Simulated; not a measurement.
## Molecular dynamics of SiH4F (part 1 of 3)

SiH4F, multiplicity 2, computed with UKS B3LYP/6-31G*.

It belongs to a series of runs on one base structure; here: dynamics from the highest image of the converged band. Figures and captions count atoms from 1; the log counts them from 0 in places.

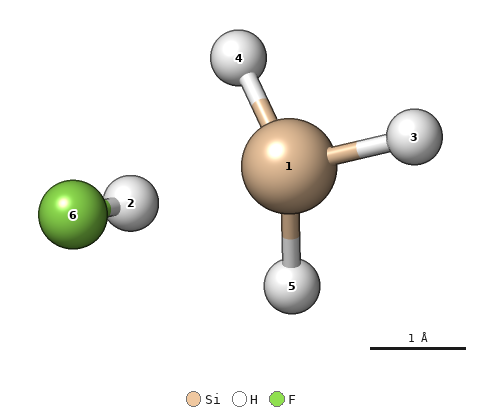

Figure 1. The input geometry (ball-and-stick view, seen at a tilt; atoms are numbered from 1 in the order of the input). Bond lengths as drawn: F–H 0.94 Å and H–Si 1.49 Å.

## Input
```yaml
crystal:
  periodic: [false, false, false]
  atoms:
    - { symbol: Si, position_ang: [0.000227, -0.001316, -0.286084] }
    - { symbol: H, position_ang: [0.001152, -0.009376, 2.329831] }
    - { symbol: H, position_ang: [1.423952, 0.000227, -0.710728] }
    - { symbol: H, position_ang: [-0.711483, 1.233196, -0.706469] }
    - { symbol: H, position_ang: [-0.711584, -1.232619, -0.715687] }
    - { symbol: F, position_ang: [-0.000865, 0.009888, 3.270538] }
magnetization:
  spin_polarized: true
  initial_magnetization: 1
basis:
  gaussian: { orbitals: "6-31G*" }
hamiltonian:
  xc: b3lyp
md:
  timestep: 0.5
  n_steps: 200
  ensemble: nve
  temperature: 300.0
  initial_velocities: maxwell_boltzmann
  seed: 5393
```

Hardware: 1 thread of Arm Neoverse V2, 24 GiB of memory available, shared host.

Launch command:
```bash
dft run input.yaml --threads 1 --pin off --max-ram 2048MiB --backend cpu --events-out ev --progress --plain --runs-dir out
```

## The program's output
```
Engine: dft, aarch64-unknown-linux-gnu
Functional definition: B3LYP
  parameter a0 = 0.2
  parameter ax = 0.72
  parameter ac = 0.81
  exchange = (1 - a0 - ax)*slater_x + ax*b88_x + a0*exact_x
  correlation = (1 - ac)*vwn_rpa_c + ac*lyp_c
441 factors; integrals over basis functions are off by at most 7.4e-4 eV
mean field evaluation 1: about -10655.9422 eV, gradient 2.2e1 eV
mean field evaluation 2: about -10655.0815 eV, gradient 2.9e1 eV
mean field evaluation 4: about -10657.4801 eV, gradient 2.3e-1 eV
mean field evaluation 8: about -10657.4857 eV, gradient 3.9e-3 eV
mean field -10657.48573062 eV, -391.6553766969 hartree, gradient 4.1e-5 eV, S^2 0.751451; 0 other end points of the search recorded, 0 dependent functions left out
the calculation of the forces begins
reference -10657.48592641 eV, -391.6553838921 hartree; 14, 13 occupied and 28, 29 virtual orbitals, 441 factors
md step     0: t =     0.00 fs  T =   300.0 K  F+E_penalty+E_count = -10657.48573062 eV  E_kin = 0.155112 eV  conserved = -10657.33061862 eV  (23 SCF iters)
these checks for a lower state are left out or cut short: starts, cluster_reference, orbital_swaps, neighbouring_geometries, increment
441 factors; integrals over basis functions are off by at most 7.4e-4 eV
mean field evaluation 16: about -10657.4830 eV, gradient 3.2e-1 eV
mean field -10657.48391532 eV, -391.6553099861 hartree, gradient 1.3e-5 eV, S^2 0.751463; 0 other end points of the search recorded, 0 dependent functions left out
the calculation of the forces begins
reference -10657.48411110 eV, -391.6553171807 hartree; 14, 13 occupied and 28, 29 virtual orbitals, 441 factors
md step     1: t =     0.50 fs  T =   296.5 K  F+E_penalty+E_count = -10657.48391532 eV  E_kin = 0.153318 eV  conserved = -10657.33059700 eV  (23 SCF iters)
[... from here on the SCF iterations and repeated set-up lines of each step are left out, up to the last step ...]
md step     2: t =     1.00 fs  T =   286.8 K  F+E_penalty+E_count = -10657.47881166 eV  E_kin = 0.148267 eV  conserved = -10657.33054511 eV  (23 SCF iters)
md step     3: t =     1.50 fs  T =   272.2 K  F+E_penalty+E_count = -10657.47122327 eV  E_kin = 0.140746 eV  conserved = -10657.33047746 eV  (23 SCF iters)
md step     4: t =     2.00 fs  T =   254.9 K  F+E_penalty+E_count = -10657.46220629 eV  E_kin = 0.131796 eV  conserved = -10657.33041039 eV  (23 SCF iters)
md step     5: t =     2.50 fs  T =   236.8 K  F+E_penalty+E_count = -10657.45281381 eV  E_kin = 0.122457 eV  conserved = -10657.33035700 eV  (23 SCF iters)
md step     6: t =     3.00 fs  T =   219.6 K  F+E_penalty+E_count = -10657.44388785 eV  E_kin = 0.113564 eV  conserved = -10657.33032422 eV  (23 SCF iters)
md step     7: t =     3.50 fs  T =   204.3 K  F+E_penalty+E_count = -10657.43594776 eV  E_kin = 0.105636 eV  conserved = -10657.33031199 eV  (23 SCF iters)
md step     8: t =     4.00 fs  T =   191.2 K  F+E_penalty+E_count = -10657.42918950 eV  E_kin = 0.098875 eV  conserved = -10657.33031452 eV  (23 SCF iters)
md step     9: t =     4.50 fs  T =   180.4 K  F+E_penalty+E_count = -10657.42357453 eV  E_kin = 0.093251 eV  conserved = -10657.33032360 eV  (23 SCF iters)
md step    10: t =     5.00 fs  T =   171.4 K  F+E_penalty+E_count = -10657.41895723 eV  E_kin = 0.088625 eV  conserved = -10657.33033268 eV  (23 SCF iters)
md step    11: t =     5.50 fs  T =   164.1 K  F+E_penalty+E_count = -10657.41518659 eV  E_kin = 0.084846 eV  conserved = -10657.33034010 eV  (23 SCF iters)
md step    12: t =     6.00 fs  T =   158.2 K  F+E_penalty+E_count = -10657.41213322 eV  E_kin = 0.081784 eV  conserved = -10657.33034951 eV  (23 SCF iters)
md step    13: t =     6.50 fs  T =   153.3 K  F+E_penalty+E_count = -10657.40963812 eV  E_kin = 0.079272 eV  conserved = -10657.33036612 eV  (23 SCF iters)
md step    14: t =     7.00 fs  T =   149.0 K  F+E_penalty+E_count = -10657.40743830 eV  E_kin = 0.077047 eV  conserved = -10657.33039123 eV  (23 SCF iters)
md step    15: t =     7.50 fs  T =   144.5 K  F+E_penalty+E_count = -10657.40515222 eV  E_kin = 0.074734 eV  conserved = -10657.33041851 eV  (23 SCF iters)
md step    16: t =     8.00 fs  T =   139.1 K  F+E_penalty+E_count = -10657.40237916 eV  E_kin = 0.071944 eV  conserved = -10657.33043539 eV  (23 SCF iters)
md step    17: t =     8.50 fs  T =   132.4 K  F+E_penalty+E_count = -10657.39889080 eV  E_kin = 0.068462 eV  conserved = -10657.33042910 eV  (23 SCF iters)
md step    18: t =     9.00 fs  T =   124.6 K  F+E_penalty+E_count = -10657.39482327 eV  E_kin = 0.064429 eV  conserved = -10657.33039380 eV  (23 SCF iters)
md step    19: t =     9.50 fs  T =   116.9 K  F+E_penalty+E_count = -10657.39076261 eV  E_kin = 0.060428 eV  conserved = -10657.33033452 eV  (24 SCF iters)
md step    20: t =    10.00 fs  T =   111.0 K  F+E_penalty+E_count = -10657.38766249 eV  E_kin = 0.057396 eV  conserved = -10657.33026650 eV  (23 SCF iters)
md step    21: t =    10.50 fs  T =   109.1 K  F+E_penalty+E_count = -10657.38660679 eV  E_kin = 0.056397 eV  conserved = -10657.33020946 eV  (23 SCF iters)
md step    22: t =    11.00 fs  T =   112.8 K  F+E_penalty+E_count = -10657.38849644 eV  E_kin = 0.058314 eV  conserved = -10657.33018195 eV  (22 SCF iters)
md step    23: t =    11.50 fs  T =   122.9 K  F+E_penalty+E_count = -10657.39376247 eV  E_kin = 0.063568 eV  conserved = -10657.33019435 eV  (22 SCF iters)
md step    24: t =    12.00 fs  T =   139.2 K  F+E_penalty+E_count = -10657.40220495 eV  E_kin = 0.071959 eV  conserved = -10657.33024554 eV  (23 SCF iters)
md step    25: t =    12.50 fs  T =   159.9 K  F+E_penalty+E_count = -10657.41301280 eV  E_kin = 0.082690 eV  conserved = -10657.33032288 eV  (23 SCF iters)
md step    26: t =    13.00 fs  T =   182.9 K  F+E_penalty+E_count = -10657.42496180 eV  E_kin = 0.094555 eV  conserved = -10657.33040642 eV  (23 SCF iters)
md step    27: t =    13.50 fs  T =   205.5 K  F+E_penalty+E_count = -10657.43672517 eV  E_kin = 0.106250 eV  conserved = -10657.33047566 eV  (23 SCF iters)
md step    28: t =    14.00 fs  T =   225.7 K  F+E_penalty+E_count = -10657.44719005 eV  E_kin = 0.116673 eV  conserved = -10657.33051755 eV  (23 SCF iters)
md step    29: t =    14.50 fs  T =   242.0 K  F+E_penalty+E_count = -10657.45566565 eV  E_kin = 0.125136 eV  conserved = -10657.33052975 eV  (23 SCF iters)
md step    30: t =    15.00 fs  T =   254.1 K  F+E_penalty+E_count = -10657.46192191 eV  E_kin = 0.131402 eV  conserved = -10657.33052024 eV  (23 SCF iters)
md step    31: t =    15.50 fs  T =   262.2 K  F+E_penalty+E_count = -10657.46607199 eV  E_kin = 0.135571 eV  conserved = -10657.33050126 eV  (23 SCF iters)
md step    32: t =    16.00 fs  T =   266.7 K  F+E_penalty+E_count = -10657.46838985 eV  E_kin = 0.137908 eV  conserved = -10657.33048196 eV  (23 SCF iters)
md step    33: t =    16.50 fs  T =   268.3 K  F+E_penalty+E_count = -10657.46917151 eV  E_kin = 0.138707 eV  conserved = -10657.33046451 eV  (23 SCF iters)
md step    34: t =    17.00 fs  T =   267.4 K  F+E_penalty+E_count = -10657.46869915 eV  E_kin = 0.138253 eV  conserved = -10657.33044571 eV  (23 SCF iters)
md step    35: t =    17.50 fs  T =   264.7 K  F+E_penalty+E_count = -10657.46728542 eV  E_kin = 0.136863 eV  conserved = -10657.33042201 eV  (23 SCF iters)
md step    36: t =    18.00 fs  T =   261.0 K  F+E_penalty+E_count = -10657.46532296 eV  E_kin = 0.134929 eV  conserved = -10657.33039395 eV  (23 SCF iters)
md step    37: t =    18.50 fs  T =   257.0 K  F+E_penalty+E_count = -10657.46327184 eV  E_kin = 0.132905 eV  conserved = -10657.33036727 eV  (24 SCF iters)
md step    38: t =    19.00 fs  T =   253.8 K  F+E_penalty+E_count = -10657.46156761 eV  E_kin = 0.131217 eV  conserved = -10657.33035057 eV  (23 SCF iters)
md step    39: t =    19.50 fs  T =   251.7 K  F+E_penalty+E_count = -10657.46048474 eV  E_kin = 0.130133 eV  conserved = -10657.33035150 eV  (24 SCF iters)
md step    40: t =    20.00 fs  T =   250.7 K  F+E_penalty+E_count = -10657.46001520 eV  E_kin = 0.129642 eV  conserved = -10657.33037330 eV  (25 SCF iters)
md step    41: t =    20.50 fs  T =   250.3 K  F+E_penalty+E_count = -10657.45981795 eV  E_kin = 0.129405 eV  conserved = -10657.33041273 eV  (23 SCF iters)
md step    42: t =    21.00 fs  T =   249.1 K  F+E_penalty+E_count = -10657.45927101 eV  E_kin = 0.128811 eV  conserved = -10657.33046019 eV  (23 SCF iters)
md step    43: t =    21.50 fs  T =   245.9 K  F+E_penalty+E_count = -10657.45762568 eV  E_kin = 0.127124 eV  conserved = -10657.33050176 eV  (23 SCF iters)
md step    44: t =    22.00 fs  T =   239.3 K  F+E_penalty+E_count = -10657.45422717 eV  E_kin = 0.123704 eV  conserved = -10657.33052340 eV  (23 SCF iters)
md step    45: t =    22.50 fs  T =   228.6 K  F+E_penalty+E_count = -10657.44873552 eV  E_kin = 0.118219 eV  conserved = -10657.33051612 eV  (23 SCF iters)
md step    46: t =    23.00 fs  T =   214.3 K  F+E_penalty+E_count = -10657.44126608 eV  E_kin = 0.110786 eV  conserved = -10657.33047975 eV  (23 SCF iters)
md step    47: t =    23.50 fs  T =   197.2 K  F+E_penalty+E_count = -10657.43238985 eV  E_kin = 0.101966 eV  conserved = -10657.33042369 eV  (23 SCF iters)
md step    48: t =    24.00 fs  T =   179.1 K  F+E_penalty+E_count = -10657.42298768 eV  E_kin = 0.092625 eV  conserved = -10657.33036270 eV  (23 SCF iters)
md step    49: t =    24.50 fs  T =   161.9 K  F+E_penalty+E_count = -10657.41402213 eV  E_kin = 0.083712 eV  conserved = -10657.33031026 eV  (23 SCF iters)
md step    50: t =    25.00 fs  T =   147.1 K  F+E_penalty+E_count = -10657.40632775 eV  E_kin = 0.076054 eV  conserved = -10657.33027394 eV  (23 SCF iters)
md step    51: t =    25.50 fs  T =   135.8 K  F+E_penalty+E_count = -10657.40049380 eV  E_kin = 0.070240 eV  conserved = -10657.33025406 eV  (23 SCF iters)
md step    52: t =    26.00 fs  T =   128.8 K  F+E_penalty+E_count = -10657.39685116 eV  E_kin = 0.066603 eV  conserved = -10657.33024813 eV  (23 SCF iters)
md step    53: t =    26.50 fs  T =   126.2 K  F+E_penalty+E_count = -10657.39551086 eV  E_kin = 0.065257 eV  conserved = -10657.33025375 eV  (23 SCF iters)
md step    54: t =    27.00 fs  T =   127.9 K  F+E_penalty+E_count = -10657.39640089 eV  E_kin = 0.066131 eV  conserved = -10657.33027019 eV  (24 SCF iters)
md step    55: t =    27.50 fs  T =   133.4 K  F+E_penalty+E_count = -10657.39927712 eV  E_kin = 0.068980 eV  conserved = -10657.33029717 eV  (23 SCF iters)
md step    56: t =    28.00 fs  T =   141.9 K  F+E_penalty+E_count = -10657.40372404 eV  E_kin = 0.073390 eV  conserved = -10657.33033369 eV  (23 SCF iters)
md step    57: t =    28.50 fs  T =   152.4 K  F+E_penalty+E_count = -10657.40917204 eV  E_kin = 0.078796 eV  conserved = -10657.33037568 eV  (23 SCF iters)
md step    58: t =    29.00 fs  T =   163.5 K  F+E_penalty+E_count = -10657.41495639 eV  E_kin = 0.084540 eV  conserved = -10657.33041664 eV  (23 SCF iters)
md step    59: t =    29.50 fs  T =   174.0 K  F+E_penalty+E_count = -10657.42041941 eV  E_kin = 0.089971 eV  conserved = -10657.33044827 eV  (23 SCF iters)
md step    60: t =    30.00 fs  T =   182.9 K  F+E_penalty+E_count = -10657.42504321 eV  E_kin = 0.094581 eV  conserved = -10657.33046237 eV  (23 SCF iters)
md step    61: t =    30.50 fs  T =   189.8 K  F+E_penalty+E_count = -10657.42858255 eV  E_kin = 0.098129 eV  conserved = -10657.33045356 eV  (23 SCF iters)
md step    62: t =    31.00 fs  T =   194.8 K  F+E_penalty+E_count = -10657.43115182 eV  E_kin = 0.100729 eV  conserved = -10657.33042247 eV  (24 SCF iters)
md step    63: t =    31.50 fs  T =   198.9 K  F+E_penalty+E_count = -10657.43321545 eV  E_kin = 0.102838 eV  conserved = -10657.33037787 eV  (23 SCF iters)
md step    64: t =    32.00 fs  T =   203.3 K  F+E_penalty+E_count = -10657.43545211 eV  E_kin = 0.105117 eV  conserved = -10657.33033507 eV  (23 SCF iters)
md step    65: t =    32.50 fs  T =   209.3 K  F+E_penalty+E_count = -10657.43851755 eV  E_kin = 0.108207 eV  conserved = -10657.33031037 eV  (23 SCF iters)
md step    66: t =    33.00 fs  T =   217.5 K  F+E_penalty+E_count = -10657.44279466 eV  E_kin = 0.112481 eV  conserved = -10657.33031329 eV  (23 SCF iters)
md step    67: t =    33.50 fs  T =   228.0 K  F+E_penalty+E_count = -10657.44824653 eV  E_kin = 0.117905 eV  conserved = -10657.33034192 eV  (23 SCF iters)
md step    68: t =    34.00 fs  T =   239.9 K  F+E_penalty+E_count = -10657.45444374 eV  E_kin = 0.124059 eV  conserved = -10657.33038451 eV  (23 SCF iters)
md step    69: t =    34.50 fs  T =   252.0 K  F+E_penalty+E_count = -10657.46074153 eV  E_kin = 0.130315 eV  conserved = -10657.33042641 eV  (23 SCF iters)
md step    70: t =    35.00 fs  T =   263.1 K  F+E_penalty+E_count = -10657.46650301 eV  E_kin = 0.136046 eV  conserved = -10657.33045749 eV  (23 SCF iters)
md step    71: t =    35.50 fs  T =   272.3 K  F+E_penalty+E_count = -10657.47125540 eV  E_kin = 0.140780 eV  conserved = -10657.33047573 eV  (23 SCF iters)
md step    72: t =    36.00 fs  T =   279.0 K  F+E_penalty+E_count = -10657.47472363 eV  E_kin = 0.144238 eV  conserved = -10657.33048565 eV  (23 SCF iters)
md step    73: t =    36.50 fs  T =   282.9 K  F+E_penalty+E_count = -10657.47676178 eV  E_kin = 0.146268 eV  conserved = -10657.33049387 eV  (24 SCF iters)
md step    74: t =    37.00 fs  T =   283.8 K  F+E_penalty+E_count = -10657.47725054 eV  E_kin = 0.146746 eV  conserved = -10657.33050443 eV  (24 SCF iters)
md step    75: t =    37.50 fs  T =   281.4 K  F+E_penalty+E_count = -10657.47603356 eV  E_kin = 0.145518 eV  conserved = -10657.33051596 eV  (23 SCF iters)
md step    76: t =    38.00 fs  T =   275.4 K  F+E_penalty+E_count = -10657.47293773 eV  E_kin = 0.142416 eV  conserved = -10657.33052164 eV  (23 SCF iters)
md step    77: t =    38.50 fs  T =   265.7 K  F+E_penalty+E_count = -10657.46787905 eV  E_kin = 0.137367 eV  conserved = -10657.33051186 eV  (23 SCF iters)
md step    78: t =    39.00 fs  T =   252.5 K  F+E_penalty+E_count = -10657.46101095 eV  E_kin = 0.130532 eV  conserved = -10657.33047918 eV  (23 SCF iters)
md step    79: t =    39.50 fs  T =   236.8 K  F+E_penalty+E_count = -10657.45283842 eV  E_kin = 0.122415 eV  conserved = -10657.33042362 eV  (23 SCF iters)
md step    80: t =    40.00 fs  T =   220.2 K  F+E_penalty+E_count = -10657.44421548 eV  E_kin = 0.113860 eV  conserved = -10657.33035583 eV  (23 SCF iters)
md step    81: t =    40.50 fs  T =   204.8 K  F+E_penalty+E_count = -10657.43618026 eV  E_kin = 0.105885 eV  conserved = -10657.33029519 eV  (23 SCF iters)
md step    82: t =    41.00 fs  T =   192.2 K  F+E_penalty+E_count = -10657.42966023 eV  E_kin = 0.099399 eV  conserved = -10657.33026143 eV  (23 SCF iters)
md step    83: t =    41.50 fs  T =   183.6 K  F+E_penalty+E_count = -10657.42516876 eV  E_kin = 0.094903 eV  conserved = -10657.33026556 eV  (24 SCF iters)
md step    84: t =    42.00 fs  T =   178.6 K  F+E_penalty+E_count = -10657.42264045 eV  E_kin = 0.092337 eV  conserved = -10657.33030319 eV  (23 SCF iters)
md step    85: t =    42.50 fs  T =   176.3 K  F+E_penalty+E_count = -10657.42149855 eV  E_kin = 0.091142 eV  conserved = -10657.33035652 eV  (23 SCF iters)
md step    86: t =    43.00 fs  T =   175.1 K  F+E_penalty+E_count = -10657.42092342 eV  E_kin = 0.090519 eV  conserved = -10657.33040395 eV  (23 SCF iters)
md step    87: t =    43.50 fs  T =   173.6 K  F+E_penalty+E_count = -10657.42018608 eV  E_kin = 0.089757 eV  conserved = -10657.33042909 eV  (23 SCF iters)
md step    88: t =    44.00 fs  T =   171.1 K  F+E_penalty+E_count = -10657.41889856 eV  E_kin = 0.088472 eV  conserved = -10657.33042701 eV  (23 SCF iters)
md step    89: t =    44.50 fs  T =   167.7 K  F+E_penalty+E_count = -10657.41709086 eV  E_kin = 0.086687 eV  conserved = -10657.33040364 eV  (23 SCF iters)
```

Run time: the B3LYP/6-31G* dynamics run behind this (6 atoms in its input) took 4.4 min on one thread of Arm Neoverse V2. The machine was shared, so the time is rough. The program was a development build.
